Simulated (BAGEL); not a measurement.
# ROHF/6-31G(d) (density fitting with qzvpp-jkfit, spherical functions) run of AlF2 (SMILES [F][Al][F])

What is the vertical doublet–quartet gap of AlF2 at ROHF/6-31G* (density fitting with qzvpp-jkfit, spherical functions)? 

Program for the calculation: BAGEL 1.2.2.

4 further runs of the same task are left out: 4 set aside as unsound or not needed.

### 1 The molecule

AlF2 has 3 atoms, charge 0, and is taken as a doublet. As SMILES, `[F][Al][F]`. Geometry: relaxed at PBE0-D4/def2-TZVP.

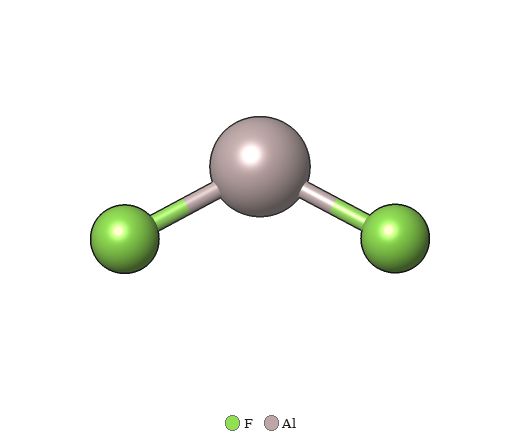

Viewed from a chosen angle; fluorine green, aluminium light grey.

### 2 A single-point energy at ROHF/6-31G(d) (density fitting with qzvpp-jkfit, spherical functions)

The input, hf.json:

```json
{ "bagel": [

{
  "title": "molecule",
  "basis": "6-31gs.json",
  "df_basis": "qzvpp-jkfit",
  "angstrom": true,
  "geometry": [
    { "atom": "F", "xyz": [    0.533000,   -1.361200,    0.136400 ] },
    { "atom": "Al", "xyz": [    0.388700,    0.275400,    0.245200 ] },
    { "atom": "F", "xyz": [   -0.932500,    1.021000,   -0.394800 ] }
  ]
},
{
  "title": "rohf",
  "charge": 0,
  "nopen": 1
},
{
  "title": "print",
  "file": "orbitals.molden",
  "orbitals": true
}

]}
```

The basis set 6-31G* is read from a file made from the Basis Set Exchange's data (not shown).

Launch:

```sh
BAGEL_NUM_THREADS=1 BAGEL hf.json > hf.out
```

Output:

```text
* using 1 threads per process

  ===============================================================
  ===============================================================

  *** Geometry ***

  { "atom" : "F", "xyz" : [      1.007224,     -2.572295,      0.257759 ] },
  { "atom" : "Al", "xyz" : [      0.734537,      0.520431,      0.463361 ] },
  { "atom" : "F", "xyz" : [     -1.762170,      1.929410,     -0.746064 ] },

  Number of auxiliary basis functions:      282

  Since a DF basis is specified, we compute 2- and 3-index integrals:
    o Being stored without compression. Storage requirement is 0.005 GB

  Number of basis functions:       46
  Number of electrons      :       31

    * METHOD: MOLECULE                             0.06

  *** Open-shell HF ***

  === Nuclear Repulsion ===
    90.2607529020

      * DIIS with orbital gradients will be used.

  === ROHF iteration (6-31gs.json) ===
      0       -440.63130057          0.07428742           0.02
      1       -440.78443587          0.05307465           0.02
      2       -440.85138455          0.03315618           0.02
      3       -440.89517014          0.00143425           0.02
      4       -440.89581250          0.00037996           0.02
      5       -440.89588982          0.00008240           0.02
      6       -440.89590036          0.00001637           0.02
      7       -440.89590150          0.00000331           0.02
      8       -440.89590142          0.00000043           0.02
      9       -440.89590143          0.00000014           0.02
     10       -440.89590143          0.00000006           0.02
     11       -440.89590143          0.00000002           0.02
     12       -440.89590143          0.00000000           0.02
    * SCF iteration converged.

    * S^2 (ROHF) is 0.7500

    * Permanent dipole moment:
           (   -0.579870,    -0.439017,    -0.368942) a.u.

    * METHOD: ROHF                                 0.33

    * METHOD: PRINT                                0.01

  ===============================================================
```

Wall time 0.52 s (1 thread of Arm Neoverse V1, shared host).

### 3 The quartet, same level

The input, calc.json:

```json
{ "bagel": [

{
  "title": "molecule",
  "basis": "6-31gs.json",
  "df_basis": "qzvpp-jkfit",
  "angstrom": true,
  "geometry": [
    { "atom": "F", "xyz": [       0.533000,      -1.361200,       0.136400 ] },
    { "atom": "Al", "xyz": [       0.388700,       0.275400,       0.245200 ] },
    { "atom": "F", "xyz": [      -0.932500,       1.021000,      -0.394800 ] }
  ]
},

{ "title": "rohf", "nopen": 3 },

{ "title": "print", "file": "orbitals.molden", "orbitals": true }

]}
```

The basis set 6-31G* is read from a file made from the Basis Set Exchange's data (not shown).

Launch:

```sh
BAGEL_NUM_THREADS=1 BAGEL calc.json > calc.out
```

Output:

```text
* using 1 threads per process

  ===============================================================
  ===============================================================

  *** Geometry ***

  { "atom" : "F", "xyz" : [      1.007224,     -2.572295,      0.257759 ] },
  { "atom" : "Al", "xyz" : [      0.734537,      0.520431,      0.463361 ] },
  { "atom" : "F", "xyz" : [     -1.762170,      1.929410,     -0.746064 ] },

  Number of auxiliary basis functions:      282

  Since a DF basis is specified, we compute 2- and 3-index integrals:
    o Being stored without compression. Storage requirement is 0.005 GB

  Number of basis functions:       46
  Number of electrons      :       31

    * METHOD: MOLECULE                             0.06

  *** Open-shell HF ***

  === Nuclear Repulsion ===
    90.2607529020

      * DIIS with orbital gradients will be used.

  === ROHF iteration (6-31gs.json) ===
      0       -440.44619066          0.03899880           0.02
      1       -440.52387894          0.02068355           0.02
      2       -440.53689988          0.01053238           0.02
      3       -440.54378517          0.00111568           0.02
      4       -440.54385418          0.00022922           0.02
      5       -440.54381322          0.00015723           0.02
      6       -440.54382398          0.00015827           0.02
      7       -440.54382840          0.00015377           0.02
      8       -440.54383581          0.00019227           0.02
      9       -440.54384189          0.00014024           0.02
     10       -440.54386626          0.00009041           0.02
     11       -440.54388769          0.00004877           0.02
     12       -440.54388564          0.00002052           0.02
     13       -440.54388008          0.00001149           0.02
     14       -440.54388095          0.00001452           0.02
     15       -440.54387974          0.00000300           0.02
     16       -440.54388014          0.00000446           0.02
     17       -440.54387999          0.00000287           0.02
     18       -440.54388002          0.00000299           0.02
     19       -440.54388000          0.00000268           0.02
     20       -440.54388003          0.00000292           0.02
     21       -440.54388002          0.00000205           0.02
     22       -440.54388007          0.00000125           0.02
     23       -440.54388016          0.00000045           0.02
     24       -440.54388006          0.00000040           0.02
     25       -440.54388004          0.00000028           0.02
     26       -440.54388003          0.00000007           0.02
     27       -440.54388003          0.00000006           0.02
     28       -440.54388003          0.00000004           0.02
     29       -440.54388003          0.00000002           0.02
     30       -440.54388003          0.00000002           0.02
     31       -440.54388003          0.00000001           0.02
     32       -440.54388003          0.00000001           0.02
    * SCF iteration converged.

    * S^2 (ROHF) is 3.7500

    * Permanent dipole moment:
           (    0.174206,     0.131853,     0.110834) a.u.

    * METHOD: ROHF                                 0.77

    * METHOD: PRINT                                0.01

  ===============================================================
```

Wall time 0.97 s (1 thread of Arm Neoverse V1, shared host).

### 4 Results

Level: ROHF/6-31G* (density fitting with qzvpp-jkfit, spherical functions).

| quantity | value |
| --- | --- |
| doublet: total energy | -440.89590 Eh |
| doublet: dipole moment | 2.07 D |
| doublet: ⟨S²⟩ | 0.750 |
| quartet: total energy | -440.54388 Eh |
| quartet: dipole moment | 0.62 D |
| quartet: ⟨S²⟩ | 3.750 |
| vertical energy of the quartet above the doublet | 9.579 eV |

**Reading.** At this shape the quartet lies 9.58 eV (924 kJ/mol) above the doublet.
